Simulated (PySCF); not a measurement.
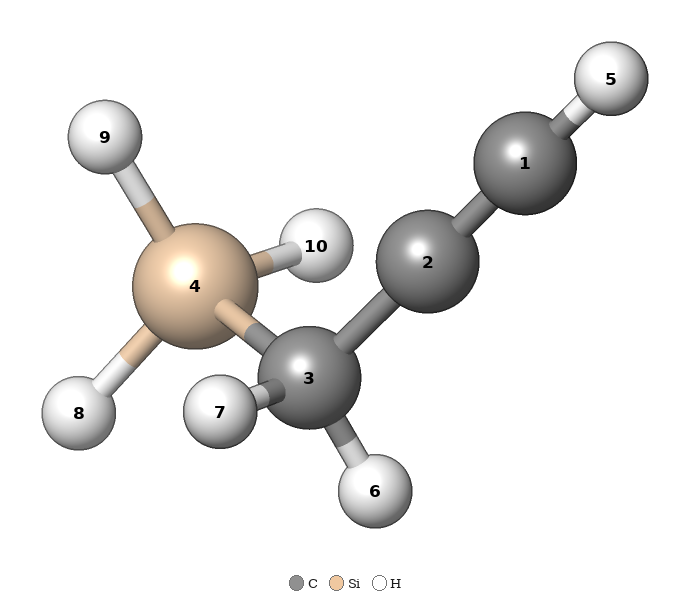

Atoms carry their numbers in the input. Computed geometry: GFN2-xTB optimisation. No frequency run is at hand to confirm it as a minimum.

Describe the coordination of atom 2.

Answer. C2 has 2 neighbours (C1 at 1.20, C3 at 1.44 Å); the arrangement is linear.

What is the geometry at C3?

Answer. C3 has 4 neighbours (C2 at 1.44, Si4 at 1.91, H6 at 1.09, H7 at 1.09 Å); the arrangement is tetrahedral.

Describe the coordination of atom 1.

Answer. C1 has 2 neighbours (C2 at 1.20, H5 at 1.05 Å); the arrangement is linear.

How are the neighbours of atom 4 arranged?

Answer. Si4 has 4 neighbours (C3 at 1.91, H8 at 1.47, H9 at 1.46, H10 at 1.46 Å); the arrangement is tetrahedral.

Run time: the PBE0/pcSseg-1 NMR shielding run behind this (10 atoms in its input) took 24 s of wall time on one thread (processor not recorded).
